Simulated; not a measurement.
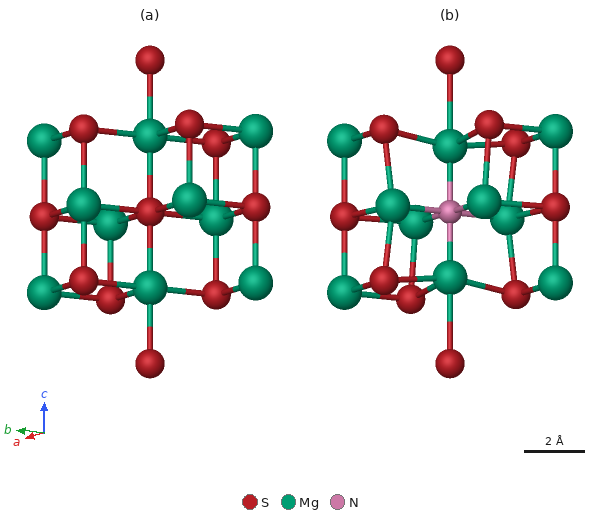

Left: perfect MgS. Right: the same region with one point defect, after relaxing the atoms in a supercell of 64 sites. The picture is a ball-and-stick view of the atoms within 5.4 Å of one point, in a slice 5.0 Å thick across the line of sight, seen from a free direction.

Computed with DFT, PBEsol, PAW, plane waves. (plane-wave cutoff 420 eV; k-point mesh 1 × 1 × 1; mesh shifted by (0.25, 0.25, 0.25); no spin polarisation) Fermi-Dirac smearing of 0.01 eV. A uniform background neutralises the charged cell. The axes drawn are those of the host's conventional cell.

Q: What kind of defect was made?

A: A sulfur atom is replaced by nitrogen.

The charge state of the cell is −1.

Q: How does the lattice respond?

A: In the host the S atom has 6 Mg at 2.59 Å; the N atom ends with 6 Mg at 2.24 Å. Of the host's atoms, a magnesium atom moves furthest from its site, by 0.35 Å.

Limits of the set-up: the cell is charged, on a uniform background, and energies carry no finite-size correction.

Time and hardware: the PBEsol relaxation behind this (64 atoms in its input) took 5.4 s (wall time) on one NVIDIA GB300 GPU, with 8 threads of Arm Neoverse V2. The machine was shared with other jobs. The program was a development build.
